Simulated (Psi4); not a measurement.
# CH5N+ (SMILES C[NH2+]): UMP2/aug-cc-pVDZ

Wanted: a single-point energy of CH5N+. Input form: an ASE script.

Program for the calculation: Psi4 1.11.

### 1 The structure to begin with

CH5N+: 7 atoms, total charge +1, spin state doublet. SMILES: `C[NH2+]`. Geometry: relaxed at GFN2-xTB.

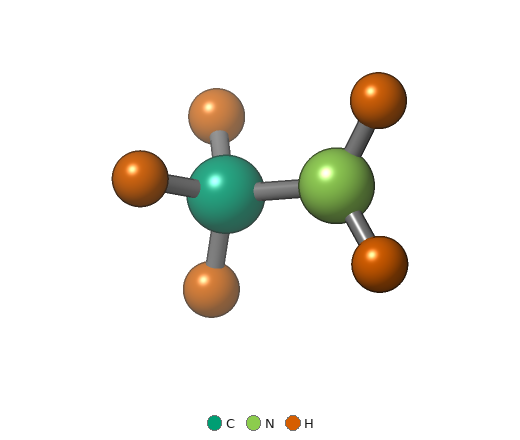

The structure, seen from a chosen angle (carbon teal, nitrogen green, hydrogen orange).

### 2 A single-point energy at UMP2/aug-cc-pVDZ

The input, ch5n_ase.py:

```python
import numpy as np
from ase.calculators.psi4 import Psi4
from ase import Atoms

atoms = Atoms(['C', 'N', 'H', 'H', 'H', 'H', 'H'], positions=[
    [-0.462560, -0.138660, -0.285360],
    [0.692050, 0.225590, 0.358220],
    [-1.108030, -0.795050, 0.352270],
    [-0.268480, -0.745380, -1.178410],
    [-1.126230, 0.722360, -0.460410],
    [1.556910, -0.290290, 0.225630],
    [0.716330, 1.021440, 0.988060],
])
calc = Psi4(atoms=atoms, method='mp2', basis='aug-cc-pVDZ', memory='1600MB', num_threads=1, charge=1, multiplicity=2, label='calc', reference='uhf')
calc.psi4.set_options({'puream': True, 'e_convergence': 1e-09, 'd_convergence': 1e-08, 'scf_type': 'pk', 'num_frozen_docc': 2, 'mp2_type': 'conv', 'maxiter': 200})
atoms.calc = calc

print(f'energy: {atoms.get_potential_energy():.6f} eV')
```

Launch:

```console
$ python ch5n_ase.py
```

calc.dat:

```text
=> Loading Basis Set <=

    Name: AUG-CC-PVDZ
    Role: ORBITAL
    Keyword: BASIS

         ---------------------------------------------------------
                                   SCF
                              UHF Reference
                        1 Threads,   1525 MiB Core
         ---------------------------------------------------------

  ==> Geometry <==

    Molecular point group: c1
    Full point group: C1

    Geometry (in Angstrom), charge = 1, multiplicity = 2:

       Center              X                  Y                   Z               Mass
    ------------   -----------------  -----------------  -----------------  -----------------
         C           -0.588479284875    -0.183999355802    -0.334275060106    12.000000000000
         N            0.566130715125     0.180250644198     0.309304939894    14.003074004430
         H           -1.233949284875    -0.840389355802     0.303354939894     1.007825032230
         H           -0.394399284875    -0.790719355802    -1.227325060106     1.007825032230
         H           -1.252149284875     0.677020644198    -0.509325060106     1.007825032230
         H            1.430990715125    -0.335629355802     0.176714939894     1.007825032230
         H            0.590410715125     0.976100644198     0.939144939894     1.007825032230

  Running in c1 symmetry.

  Rotational constants: A =      3.59602  B =      0.83012  C =      0.76316 [cm^-1]
  Rotational constants: A = 107805.89730  B =  24886.40288  C =  22878.85425 [MHz]
  Nuclear repulsion =   42.958102744881415

  Charge       = 1
  Multiplicity = 2
  Electrons    = 17
  Nalpha       = 9
  Nbeta        = 8

  ==> Algorithm <==

  SCF Algorithm Type is PK.
  DIIS enabled.
  MOM disabled.
  Fractional occupation disabled.
  Guess Type is SAD.
  Energy threshold   = 1.00e-09
  Density threshold  = 1.00e-08
  Integral threshold = 1.00e-12

  ==> Primary Basis <==

[... 54 lines left out ...]
   @UHF iter SAD:   -94.70125307041523   -9.47013e+01   0.00000e+00
[... 2 lines left out ...]
   @UHF iter   3:   -94.93701372599614   -1.07733e-02   5.24908e-04 ADIIS/DIIS
[... 2 lines left out ...]
   @UHF iter   6:   -94.94307771829108   -1.42564e-04   4.07755e-05 DIIS
[... 2 lines left out ...]
   @UHF iter   9:   -94.94310453161675   -4.01336e-07   1.52278e-06 DIIS
[... 2 lines left out ...]
   @UHF iter  12:   -94.94310457736012   -7.68097e-10   7.63992e-08 DIIS
[... 2 lines left out ...]
  Energy and wave function converged.
[... 5 lines left out ...]
   @S^2 Observed:                7.662166111E-01
[... 35 lines left out ...]
    Final Occupation by Irrep:
[... 11 lines left out ...]
    One-Electron Energy =                -207.4235987601677778
[... 25 lines left out ...]
 Dipole X            :          1.3536688           -0.8070210            0.5466477
[... 22 lines left out ...]
 OEINTS: Overlap, kinetic, potential, dipole, and quadrupole integrals
[... 51 lines left out ...]
  E_CONVERGENCE                 => 1e-09           !
[... 18 lines left out ...]
  MBIS_D_CONVERGENCE            => (empty)
[... 50 lines left out ...]
  R_CONVERGENCE                 => (empty)
[... 15 lines left out ...]
  ZORA_RADIAL_POINTS            => (empty)
  ZORA_SPHERICAL_POINTS         => (empty)

 ==============================================================================
 ==============================================================================
 ==============================================================================

                             MP2

 ==============================================================================
 ==============================================================================
 ==============================================================================

	MO spaces per irreps...

	IRREP   FC   AOCC  BOCC  AVIR    BVIR  FV
	==========================================
	   A     2     7     6    82     83     0
	==========================================

	Computing MP2 energy using SCF MOs (Canonical MP2)...
	==============================================================================
	Nuclear Repulsion Energy (a.u.)    :    42.95810274488142
	SCF Energy (a.u.)                  :   -94.94310457747119
	REF Energy (a.u.)                  :   -94.94310457747119
	Alpha-Alpha Contribution (a.u.)    :    -0.03733273776526
	Alpha-Beta Contribution (a.u.)     :    -0.22863956909285
	Beta-Beta Contribution (a.u.)      :    -0.02837251483035
	Scaled_SS Correlation Energy (a.u.):    -0.02190175086520
	Scaled_OS Correlation Energy (a.u.):    -0.27436748291142
	SCS-MP2 Total Energy (a.u.)        :   -95.23937381124782
	SOS-MP2 Total Energy (a.u.)        :   -95.24033601729190
	SCSN-MP2 Total Energy (a.u.)       :   -95.05874582203947
	SCS-MP2-VDW Total Energy (a.u.)    :   -95.26861585220784
	SOS-PI-MP2 Total Energy (a.u.)     :   -95.26319997420119
	MP2 Correlation Energy (a.u.)      :    -0.29434482168846
	MP2 Total Energy (a.u.)            :   -95.23744939915966
	==============================================================================

	total time  =          1 seconds =       0.02 minutes
```

On the terminal:

```text
energy: -2591.543000 eV
```

Wall time 3.6 s (1 thread of AMD EPYC 9R45 (Zen 5), shared host); peak memory 0.49 GiB.

### 3 Outcome

At UMP2/aug-cc-pVDZ, 2 core orbitals frozen:

| quantity | value |
| --- | --- |
| total energy | -95.23745 Eh |
| HOMO energy (Hartree–Fock orbitals) (highest over α and β) | -19.97 eV |
| LUMO energy (Hartree–Fock orbitals) (lowest over α and β) | -5.76 eV |
| correlation energy (2 core orbitals frozen) | -294.3 mEh |
| ⟨S²⟩ | 0.766 |
